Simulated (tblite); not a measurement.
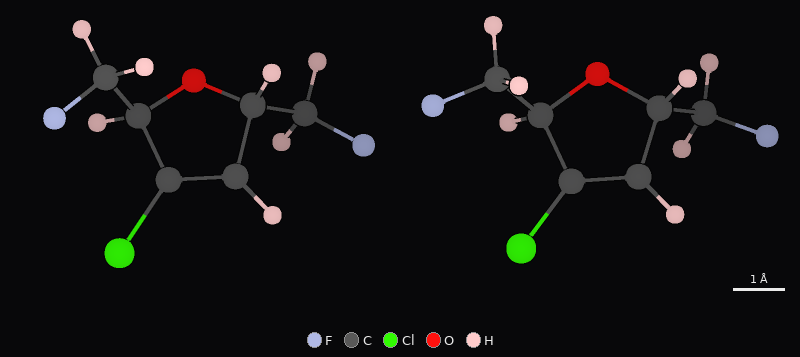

Two geometries of C$_{6}$H$_{7}$ClF$_{2}$O, drawn at one scale. One is the start of a relaxation, the other its converged end. The picture is a ball-and-stick view, seen at a tilt.

These are results of GFN2-xTB geometry optimisation, gas phase (tblite 0.8.0), not measurements. 

**Which geometry has the lower energy?**

The right one is the relaxed one. An F atom moves most after the best rigid fit: 0.70 Å. By element the largest moves are F 0.70 Å, H 0.68 Å, O 0.32 Å, Cl 0.18 Å, C 0.18 Å. Near-neighbour distances that change, for instance: C–Cl 1.776 → 1.701 Å, C–O 1.381 → 1.417 Å, C–F 1.403 → 1.366 Å, C–C 1.472 → 1.509 Å. Among the angles between lasting bonds that change: C–C–C 105.1° → 112.4°, C–C–H 112.6° → 108.1°, O–C–H 114.0° → 109.6°. Groups turn about C–C by about 25°, C–O by about 20°. The energy falls by 0.422 eV in 91 geometry steps. The run took 0.54 s on 1 thread of AMD EPYC 9R45 96-Core Processor, on a shared host.
